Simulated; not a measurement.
# 2H-WSSe 3 layers, 3R (AB) from above and from the side

2H-WSSe 3 layers, 3R (AB); a = 3.220 Å in the plane. The picture shows the structure after relaxing cell and atoms with PBE with D3(BJ) dispersion.

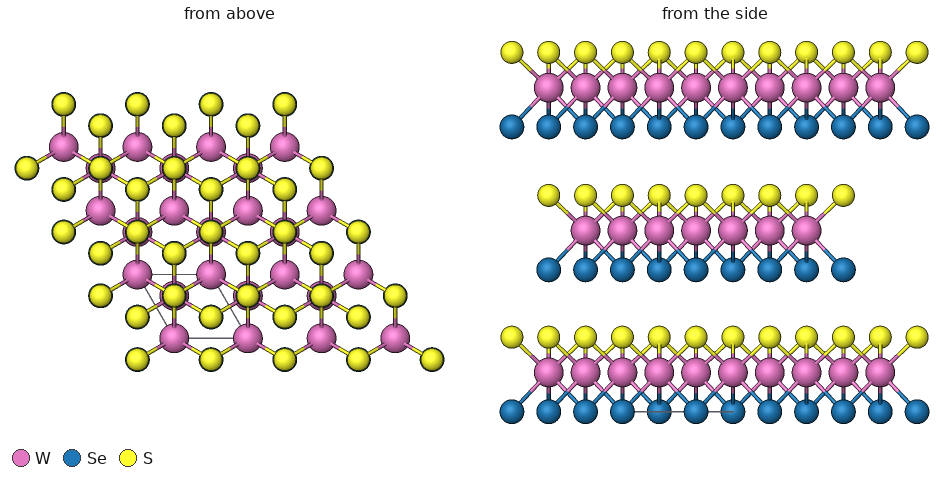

Three layers lie on one another. The gap between them, from the highest nuclei of one to the lowest of the next, measures 2.94 or 2.99 Å, and no bonds cross it. The closest atoms on its two sides are 3.48 Å apart. Each W has three Se and three S neighbours, 2.41–2.53 Å away, at the corners of a trigonal prism. Seen from above, the lower neighbours of W hide right under the upper ones, as in any trigonal prism that stands upright.

Measured cost: 5.2 min on 4 threads of Arm Neoverse V1, shared host (cell relaxation, PBE-D3(BJ), WSeS, 9 atoms, k-mesh 12×12×1, cutoff 420 eV).
